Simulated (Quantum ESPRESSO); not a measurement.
**How a distortion at fixed volume moves the moments of MnPt**

Wanted: the trend of the moments of MnPt with a distortion at fixed volume.

Main program and level: Quantum ESPRESSO 7.5; PBE; plane waves with GBRV 1.5 PBE potentials, no spin-orbit coupling.

### Step 1. Starting point

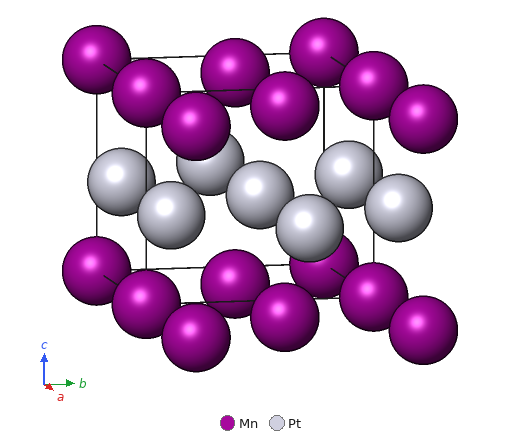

Start, viewed slightly off an axis; manganese purple, platinum light grey. 2×1×1 cells are drawn. Some periodic images of atoms are drawn too.

The lattice constants were typed from memory of published values and not checked against a source.

### Step 2. Factor along z 0.92, ferro ++

Lengths along Cartesian z scale by the factor and those normal to it by its inverse root. Atoms keep their fractional places. Seeded atoms are those given a starting moment.

pw.in

```
&CONTROL
  calculation = 'scf'
  prefix = 'pwscf'
  outdir = './tmp'
  pseudo_dir = './pseudo'
  disk_io = 'nowf'
  tprnfor = .true.
  tstress = .true.
/
&SYSTEM
  ibrav = 0
  celldm(1) = 8
  nat = 4
  ntyp = 2
  ecutwfc = 40
  ecutrho = 280
  nbnd = 44
  occupations = 'smearing'
  smearing = 'fd'
  degauss = 0.00367493
  nspin = 2
  starting_magnetization(1) = 0.2333
  starting_magnetization(2) = 0
/
&ELECTRONS
  conv_thr = 8d-09
  electron_maxstep = 150
  mixing_beta = 0.3
/
ATOMIC_SPECIES
Mn     54.9380 mn_pbe_v1.5.uspp.F.UPF
Pt    195.0840 pt_pbe_v1.4.uspp.F.UPF
CELL_PARAMETERS alat
   0.9850878390114    0.0000000000000    0.0000000000000
   0.0000000000000    0.9850878390114    0.0000000000000
   0.0000000000000    0.0000000000000    0.7975589108983
ATOMIC_POSITIONS crystal
Mn      0.0000000000    0.0000000000    0.0000000000
Mn      0.5000000000    0.5000000000    0.0000000000
Pt      0.5000000000    0.0000000000    0.5000000000
Pt      0.0000000000    0.5000000000    0.5000000000
K_POINTS automatic
8 8 8 0 0 0
```

On the command line:

```sh
OMP_NUM_THREADS=1 mpirun -n 8 pw.x -nk 8 -in pw.in > pw.out
```

The program printed:

```text
Program PWSCF v.7.5 starts

     Found identity + ( -0.5000 -0.5000  0.0000) symmetry
     This is a supercell, fractional translations are disabled
     Message from routine setup:
     using ibrav=0 with symmetry is DISCOURAGED, use correct ibrav instead

     K-points division:     npool     =       8
     Subspace diagonalization in iterative solution of the eigenvalue problem:

     bravais-lattice index     =            0
     lattice parameter (alat)  =       8.0000  a.u.
     unit-cell volume          =     396.2622 (a.u.)^3
     number of atoms/cell      =            4
     number of atomic types    =            2
     number of electrons       =        62.00
     number of Kohn-Sham states=           44
     kinetic-energy cutoff     =      40.0000  Ry
     charge density cutoff     =     280.0000  Ry
     scf convergence threshold =      8.0E-09
     mixing beta               =       0.3000
     number of iterations used =            8  plain     mixing
     Exchange-correlation=  SLA  PW   PBX  PBC
                           (   1   4   3   4   0   0   0)

     celldm(1)=   8.000000  celldm(2)=   0.000000  celldm(3)=   0.000000
     celldm(4)=   0.000000  celldm(5)=   0.000000  celldm(6)=   0.000000

     crystal axes: (cart. coord. in units of alat)
               a(1) = (   0.985088   0.000000   0.000000 )
               a(2) = (   0.000000   0.985088   0.000000 )
               a(3) = (   0.000000   0.000000   0.797559 )

     reciprocal axes: (cart. coord. in units 2 pi/alat)
               b(1) = (  1.015138  0.000000  0.000000 )
               b(2) = (  0.000000  1.015138  0.000000 )
               b(3) = (  0.000000  0.000000  1.253826 )

     PseudoPot. # 1 for Mn read from file:
     mn_pbe_v1.5.uspp.F.UPF
     Pseudo is Ultrasoft + core correction, Zval = 15.0

     PseudoPot. # 2 for Pt read from file:
     pt_pbe_v1.4.uspp.F.UPF
     Pseudo is Ultrasoft + core correction, Zval = 16.0

     atomic species   valence    mass     pseudopotential
     Mn               15.00    54.93800     Mn( 1.00)
     Pt               16.00   195.08400     Pt( 1.00)

     Starting magnetic structure
     atomic species   magnetization
     Mn              0.233
     Pt              0.000

     16 Sym. Ops., with inversion, found

   Cartesian axes

     site n.     atom                  positions (alat units)
         1        Mn     tau(   1) = (   0.0000000   0.0000000   0.0000000  )
         2        Mn     tau(   2) = (   0.4925439   0.4925439   0.0000000  )
         3        Pt     tau(   3) = (   0.4925439   0.0000000   0.3987795  )
         4        Pt     tau(   4) = (   0.0000000   0.4925439   0.3987795  )

     number of k points=    75  Fermi-Dirac smearing, width (Ry)=  0.0037
                       cart. coord. in units 2pi/alat
        k(    1) = (   0.0000000   0.0000000   0.0000000), wk =   0.0019531
        k(    2) = (   0.0000000   0.0000000   0.1567282), wk =   0.0039062
        k(    3) = (   0.0000000   0.0000000   0.3134565), wk =   0.0039062
        k(    4) = (   0.0000000   0.0000000   0.4701847), wk =   0.0039062
        k(    5) = (   0.0000000   0.0000000  -0.6269129), wk =   0.0019531
        [... 70 further k-points ...]

     Dense  grid:    31193 G-vectors     FFT dimensions: (  45,  45,  36)

     Smooth grid:    13569 G-vectors     FFT dimensions: (  32,  32,  25)

     Check: negative core charge=   -0.000034
     Generating pointlists ...
     new r_m :   0.2614 (alat units)  2.0913 (a.u.) for type    1
     new r_m :   0.2614 (alat units)  2.0913 (a.u.) for type    2

     Initial potential from superposition of free atoms

     starting charge      59.9998, renormalised to      62.0000

     negative rho (up, down):  1.906E-01 1.910E-01
     Starting wfcs are   50 randomized atomic wfcs

     Self-consistent Calculation

     iteration #  1     ecut=    40.00 Ry     beta= 0.30
     Davidson diagonalization with overlap
     ethr =  1.00E-02,  avg # of iterations =  3.1

     negative rho (up, down):  1.811E-01 1.803E-01

     total energy              =    -843.27510256 Ry
     estimated scf accuracy    <       4.32399994 Ry

     total magnetization       =     6.04 Bohr mag/cell
     absolute magnetization    =     6.09 Bohr mag/cell

     iteration #  2     ecut=    40.00 Ry     beta= 0.30
     Davidson diagonalization with overlap
     ethr =  6.97E-03,  avg # of iterations =  2.0

     negative rho (up, down):  1.808E-01 1.793E-01

     total energy              =    -843.45351733 Ry
     estimated scf accuracy    <       1.81052161 Ry

     total magnetization       =     6.92 Bohr mag/cell
     absolute magnetization    =     6.96 Bohr mag/cell

     [... further iterations left out ...]

     iteration # 13     ecut=    40.00 Ry     beta= 0.30
     Davidson diagonalization with overlap
     ethr =  2.70E-10,  avg # of iterations =  3.3

     negative rho (up, down):  1.797E-01 1.708E-01

     total energy              =    -843.90467598 Ry
     estimated scf accuracy    <       0.00000006 Ry

     total magnetization       =     8.75 Bohr mag/cell
     absolute magnetization    =     8.90 Bohr mag/cell

     iteration # 14     ecut=    40.00 Ry     beta= 0.30
     Davidson diagonalization with overlap
     ethr =  8.95E-11,  avg # of iterations =  2.1

     negative rho (up, down):  1.797E-01 1.708E-01

     Magnetic moment per site  (integrated on atomic sphere of radius R)
     atom   1 (R=0.261)  charge= 13.5550  magn=  3.8198
     atom   2 (R=0.261)  charge= 13.5561  magn=  3.8200
     atom   3 (R=0.261)  charge= 13.7960  magn=  0.4390
     atom   4 (R=0.261)  charge= 13.7960  magn=  0.4390

     End of self-consistent calculation

     Number of k-points >= 100: set verbosity='high' to print the bands.

     the Fermi energy is    19.1329 ev

!    total energy              =    -843.90467601 Ry
     estimated scf accuracy    <          2.7E-09 Ry
     smearing contrib. (-TS)   =      -0.00132886 Ry
     internal energy E=F+TS    =    -843.90334716 Ry

     The total energy is F=E-TS. E is the sum of the following terms:
     one-electron contribution =    -238.64555171 Ry
     hartree contribution      =     162.22078341 Ry
     xc contribution           =    -167.31242732 Ry
     ewald contribution        =    -600.16615154 Ry

     total magnetization       =     8.75 Bohr mag/cell
     absolute magnetization    =     8.90 Bohr mag/cell

     convergence has been achieved in  14 iterations

     negative rho (up, down):  1.797E-01 1.708E-01

     Forces acting on atoms (cartesian axes, Ry/au):

     atom    1 type  1   force =     0.00000000    0.00000000    0.00000000
     atom    2 type  1   force =     0.00000000    0.00000000    0.00000000
     atom    3 type  2   force =     0.00000000    0.00000000    0.00000000
     atom    4 type  2   force =     0.00000000    0.00000000    0.00000000

     Total force =     0.000000     Total SCF correction =     0.000000

     Computing stress (Cartesian axis) and pressure

     negative rho (up, down):  1.797E-01 1.708E-01
          total   stress  (Ry/bohr**3)                   (kbar)     P=       48.06
   0.00024303   0.00000000   0.00000000           35.75        0.00        0.00
   0.00000000   0.00024303   0.00000000            0.00       35.75        0.00
   0.00000000   0.00000000   0.00049409            0.00        0.00       72.68

=------------------------------------------------------------------------------=
   JOB DONE.
=------------------------------------------------------------------------------=
```

The job ended after 28 s (8 MPI ranks of Arm Neoverse V1, shared host; peak memory 0.79 GiB; 3.8 min of CPU time).

Spin moment in the atom's sphere by atom:

| atom | spin moment in the atom's sphere (μB) |
| --- | --- |
| Mn1 | 3.82 |
| Mn2 | 3.82 |
| Pt3 | 0.44 |
| Pt4 | 0.44 |

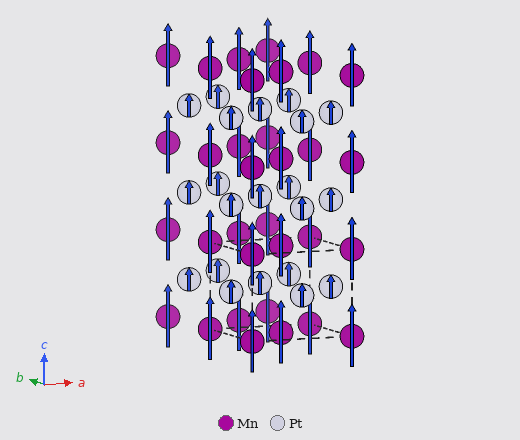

Spin moment in the atom's sphere as arrows, the longest 3.82 μB. Up and down stand for the sign. Arrows give size and sign along the axis of quantisation, drawn up and down the page. Each arrow also spans its atom, so small moments look longer than they are. 1×2×3 cells are drawn. Some periodic images of atoms are drawn too.

Numbers from this step:

* smearing term TS: 0.01808 eV
* pressure: 4.806 GPa
* magnetization: 8.748 μB
* absolute magnetization: 8.899 μB
* final state: ferromagnetic

### Step 3. Factor along z 0.92, antiferro +-

pw.in, as its differences from that of step 2:

```diff
@@ -13,6 +13,6 @@
   nat = 4
-  ntyp = 2
+  ntyp = 3
   ecutwfc = 40
   ecutrho = 280
-  nbnd = 44
+  nbnd = 41
   occupations = 'smearing'
@@ -22,3 +22,4 @@
   starting_magnetization(1) = 0.2333
-  starting_magnetization(2) = 0
+  starting_magnetization(2) = -0.2333
+  starting_magnetization(3) = 0
 /
@@ -30,3 +31,4 @@
 ATOMIC_SPECIES
-Mn     54.9380 mn_pbe_v1.5.uspp.F.UPF
+Mn1    54.9380 mn_pbe_v1.5.uspp.F.UPF
+Mn2    54.9380 mn_pbe_v1.5.uspp.F.UPF
 Pt    195.0840 pt_pbe_v1.4.uspp.F.UPF
@@ -37,4 +39,4 @@
 ATOMIC_POSITIONS crystal
-Mn      0.0000000000    0.0000000000    0.0000000000
-Mn      0.5000000000    0.5000000000    0.0000000000
+Mn1     0.0000000000    0.0000000000    0.0000000000
+Mn2     0.5000000000    0.5000000000    0.0000000000
 Pt      0.5000000000    0.0000000000    0.5000000000
```

The program printed:

```text
     [... lines left out ...]
Program PWSCF v.7.5 starts
     [... lines left out ...]
     number of atoms/cell      =            4
     [... lines left out ...]
     number of electrons       =        62.00
     number of Kohn-Sham states=           41
     kinetic-energy cutoff     =      40.0000  Ry
     charge density cutoff     =     280.0000  Ry
     scf convergence threshold =      8.0E-09
     [... lines left out ...]
     16 Sym. Ops., with inversion, found
     [... lines left out ...]
     number of k points=    75  Fermi-Dirac smearing, width (Ry)=  0.0037
     [... lines left out ...]
     iteration # 14     ecut=    40.00 Ry     beta= 0.30
     [... lines left out ...]
     Magnetic moment per site  (integrated on atomic sphere of radius R)
     atom   1 (R=0.261)  charge= 13.5452  magn=  3.7672
     atom   2 (R=0.261)  charge= 13.5463  magn= -3.7674
     atom   3 (R=0.261)  charge= 13.7956  magn=  0.0000
     atom   4 (R=0.261)  charge= 13.7956  magn=  0.0000
     [... lines left out ...]
     the Fermi energy is    19.3193 ev
!    total energy              =    -843.93576491 Ry
     estimated scf accuracy    <          1.4E-09 Ry
     smearing contrib. (-TS)   =      -0.00045398 Ry
     [... lines left out ...]
     total magnetization       =     0.00 Bohr mag/cell
     absolute magnetization    =     8.04 Bohr mag/cell
     convergence has been achieved in  14 iterations
     [... lines left out ...]
     Total force =     0.000000     Total SCF correction =     0.000000
     [... lines left out ...]
          total   stress  (Ry/bohr**3)                   (kbar)     P=       11.07
     [... lines left out ...]
```

Elapsed: 27 s, on 8 MPI ranks; peak memory 0.8 GiB.

Spin moment in the atom's sphere by atom:

| atom | spin moment in the atom's sphere (μB) |
| --- | --- |
| Mn1 | 3.77 |
| Mn2 | -3.77 |
| Pt3 | 0.00 |
| Pt4 | 0.00 |

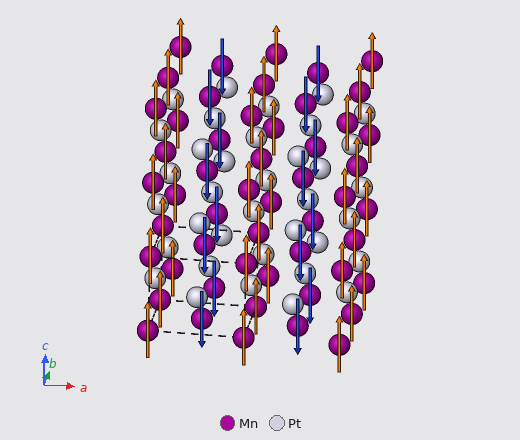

Spin moment in the atom's sphere as arrows, the longest 3.77 μB. Up and down stand for the sign. Arrows give size and sign along the axis of quantisation, drawn up and down the page. The two directions have two colours. 2×2×3 cells are drawn. Some periodic images of atoms are drawn too.

Read from the output:

```yaml
smearing_term_ts: 0.006177 eV
pressure: 1.107 GPa
magnetization: 0 μB
absolute_magnetization: 8.039 μB
final_state: antiferromagnetic
```

### Step 4. Factor along z 0.92, no spin polarisation

pw.in, as its differences from that of step 3:

```diff
@@ -13,3 +13,3 @@
   nat = 4
-  ntyp = 3
+  ntyp = 2
   ecutwfc = 40
@@ -20,6 +20,2 @@
   degauss = 0.00367493
-  nspin = 2
-  starting_magnetization(1) = 0.2333
-  starting_magnetization(2) = -0.2333
-  starting_magnetization(3) = 0
 /
@@ -31,4 +27,3 @@
 ATOMIC_SPECIES
-Mn1    54.9380 mn_pbe_v1.5.uspp.F.UPF
-Mn2    54.9380 mn_pbe_v1.5.uspp.F.UPF
+Mn     54.9380 mn_pbe_v1.5.uspp.F.UPF
 Pt    195.0840 pt_pbe_v1.4.uspp.F.UPF
@@ -39,4 +34,4 @@
 ATOMIC_POSITIONS crystal
-Mn1     0.0000000000    0.0000000000    0.0000000000
-Mn2     0.5000000000    0.5000000000    0.0000000000
+Mn      0.0000000000    0.0000000000    0.0000000000
+Mn      0.5000000000    0.5000000000    0.0000000000
 Pt      0.5000000000    0.0000000000    0.5000000000
```

The program printed:

```text
     [... lines left out ...]
Program PWSCF v.7.5 starts
     [... lines left out ...]
     number of atoms/cell      =            4
     [... lines left out ...]
     number of electrons       =        62.00
     number of Kohn-Sham states=           41
     kinetic-energy cutoff     =      40.0000  Ry
     charge density cutoff     =     280.0000  Ry
     scf convergence threshold =      8.0E-09
     [... lines left out ...]
     16 Sym. Ops., with inversion, found
     [... lines left out ...]
     number of k points=    75  Fermi-Dirac smearing, width (Ry)=  0.0037
     [... lines left out ...]
     iteration # 13     ecut=    40.00 Ry     beta= 0.30
     [... lines left out ...]
     the Fermi energy is    18.6748 ev
!    total energy              =    -843.71928092 Ry
     estimated scf accuracy    <          3.3E-09 Ry
     smearing contrib. (-TS)   =      -0.00714177 Ry
     [... lines left out ...]
     convergence has been achieved in  13 iterations
     [... lines left out ...]
     Total force =     0.000000     Total SCF correction =     0.000000
     [... lines left out ...]
          total   stress  (Ry/bohr**3)                   (kbar)     P=     -184.47
     [... lines left out ...]
```

It took 13 s on 8 MPI ranks; peak memory 0.65 GiB.

Read from the output:

```yaml
smearing_term_ts: 0.09717 eV
pressure: -18.45 GPa
final_state: non-magnetic (no spin polarisation)
```

### Step 5. Factor along z 1.08, ferro ++

pw.in, as its differences from that of step 4:

```diff
@@ -16,3 +16,3 @@
   ecutrho = 280
-  nbnd = 41
+  nbnd = 44
   occupations = 'smearing'
@@ -20,2 +20,5 @@
   degauss = 0.00367493
+  nspin = 2
+  starting_magnetization(1) = 0.2333
+  starting_magnetization(2) = 0
 /
@@ -30,5 +33,5 @@
 CELL_PARAMETERS alat
-   0.9850878390114    0.0000000000000    0.0000000000000
-   0.0000000000000    0.9850878390114    0.0000000000000
-   0.0000000000000    0.0000000000000    0.7975589108983
+   0.9091949056234    0.0000000000000    0.0000000000000
+   0.0000000000000    0.9091949056234    0.0000000000000
+   0.0000000000000    0.0000000000000    0.9362648084458
 ATOMIC_POSITIONS crystal
```

The program printed:

```text
     [... lines left out ...]
Program PWSCF v.7.5 starts
     [... lines left out ...]
     number of atoms/cell      =            4
     [... lines left out ...]
     number of electrons       =        62.00
     number of Kohn-Sham states=           44
     kinetic-energy cutoff     =      40.0000  Ry
     charge density cutoff     =     280.0000  Ry
     scf convergence threshold =      8.0E-09
     [... lines left out ...]
     16 Sym. Ops., with inversion, found
     [... lines left out ...]
     number of k points=    75  Fermi-Dirac smearing, width (Ry)=  0.0037
     [... lines left out ...]
     iteration # 15     ecut=    40.00 Ry     beta= 0.30
     [... lines left out ...]
     Magnetic moment per site  (integrated on atomic sphere of radius R)
     atom   1 (R=0.265)  charge= 13.6167  magn=  3.6810
     atom   2 (R=0.265)  charge= 13.6168  magn=  3.6810
     atom   3 (R=0.265)  charge= 13.9326  magn=  0.2534
     atom   4 (R=0.265)  charge= 13.9326  magn=  0.2534
     [... lines left out ...]
     the Fermi energy is    18.8201 ev
!    total energy              =    -843.88168559 Ry
     estimated scf accuracy    <          7.3E-09 Ry
     smearing contrib. (-TS)   =      -0.00145736 Ry
     [... lines left out ...]
     total magnetization       =     7.98 Bohr mag/cell
     absolute magnetization    =     8.25 Bohr mag/cell
     convergence has been achieved in  15 iterations
     [... lines left out ...]
     Total force =     0.000000     Total SCF correction =     0.000000
     [... lines left out ...]
          total   stress  (Ry/bohr**3)                   (kbar)     P=       30.59
     [... lines left out ...]
```

Run time: 35 s. Hardware: 8 MPI ranks; peak memory 0.77 GiB; 4.6 min of CPU time.

Read from the output:

```yaml
smearing_term_ts: 0.01983 eV
pressure: 3.059 GPa
magnetization: 7.981 μB
absolute_magnetization: 8.253 μB
final_state: ferromagnetic
largest_moment: 3.681 μB
```

### Step 6. Trends

The runs not shown differ from these in the moved quantity alone.

States, by row:

| tetragonal | ferro ++ | antiferro +- | no spin polarisation |
| --- | --- | --- | --- |
| 0.92 | ferromagnetic | antiferromagnetic | non-magnetic |
| 0.95 | ferromagnetic | antiferromagnetic | non-magnetic |
| 0.98 | ferromagnetic | antiferromagnetic | non-magnetic |
| 1 | ferromagnetic | antiferromagnetic | non-magnetic |
| 1.02 | ferromagnetic | antiferromagnetic | non-magnetic |
| 1.05 | ferromagnetic | antiferromagnetic | non-magnetic |
| 1.08 | ferromagnetic | antiferromagnetic | non-magnetic |

Table of largest site moment by tetragonal:

| tetragonal (factor) | ferro ++ (μB) | antiferro +- (μB) |
| --- | --- | --- |
| 0.9200 | 3.82 | 3.77 |
| 0.9500 | 3.80 | 3.75 |
| 0.9800 | 3.77 | 3.73 |
| 1.0000 | 3.75 | 3.72 |
| 1.0200 | 3.72 | 3.71 |
| 1.0500 | 3.70 | 3.68 |
| 1.0800 | 3.68 | 3.65 |

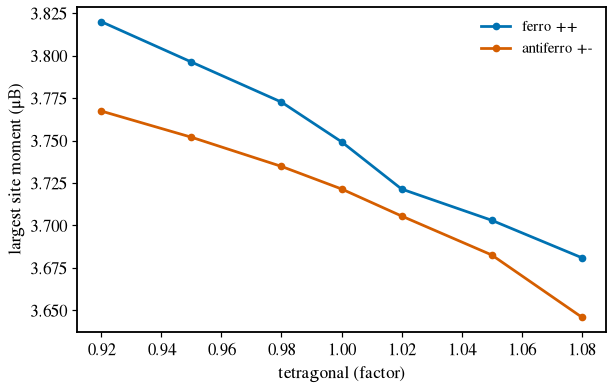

Largest site moment against tetragonal.

Table of energy less that of the parallel start by tetragonal; values in meV a seeded atom:

| tetragonal (factor) | antiferro +- | no spin polarisation |
| --- | --- | --- |
| 0.9200 | -211 | 1261 |
| 0.9500 | -261 | 1159 |
| 0.9800 | -309 | 1046 |
| 1.0000 | -340 | 969 |
| 1.0200 | -365 | 897 |
| 1.0500 | -392 | 802 |
| 1.0800 | -410 | 719 |

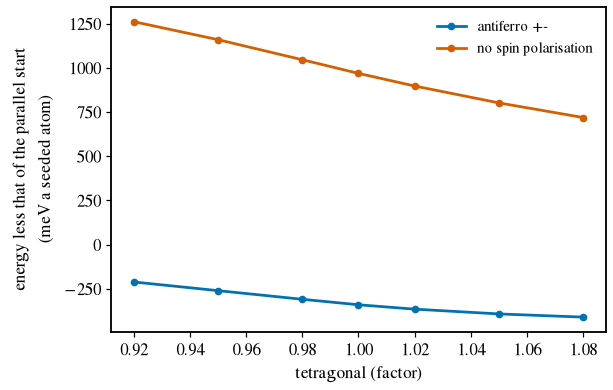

Energy less that of the parallel start against tetragonal.

Energy over the lowest against tetragonal; values in meV an atom:

| tetragonal (factor) | ferro ++ | antiferro +- | no spin polarisation |
| --- | --- | --- | --- |
| 0.9200 | 166 | 60.1 | 796 |
| 0.9500 | 159 | 28.9 | 739 |
| 0.9800 | 163 | 8.28 | 686 |
| 1.0000 | 171 | 1.08 | 656 |
| 1.0200 | 183 | 0 | 631 |
| 1.0500 | 207 | 10.8 | 608 |
| 1.0800 | 244 | 38.9 | 603 |

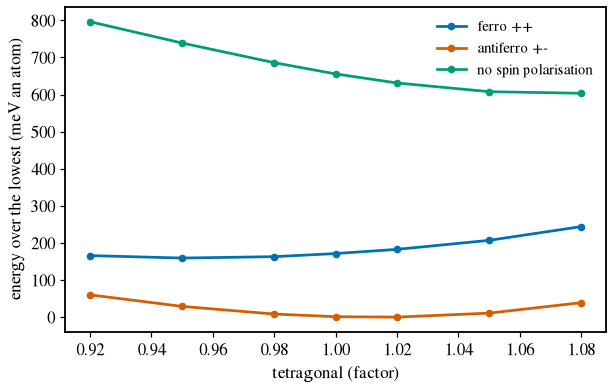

Energy over the lowest, plotted against tetragonal.

### Step 7. Summary of results

- moment, parallel start: 3.68 to 3.82 μB
- states met from these starts: antiferromagnetic and ferromagnetic

**Reading.** The moment of the parallel start goes from 3.82 μB at 0.92 to 3.68 μB at 1.08. The net moment of the cell goes from 8.75 to 7.98 μB. The radius of the spheres follows the nearest distance, so part of the change of the site moments is the spheres'. The largest moment of the start antiferro +- lies between 3.65 and 3.77 μB. The start antiferro +- lies under the parallel one at every finished point, by 211 to 410 meV a seeded atom.

[Logs and program files are shortened in this print: banners, set-up blocks, solver, clock and traceback lines can be left out without a mark of their own.]

[Logs are printed without paths, hosts, clocks, repeated set-up lines and the standing remarks that a program may print on its own settings, such as how far it seeks lower states.]

[Hosts, paths, dates, database ids (printed as entryN), source tags and the programs' standing remarks are cut or masked in the printed files.]

[Where a cell is said to come from a database of computed structures, the database is the Materials Project.]
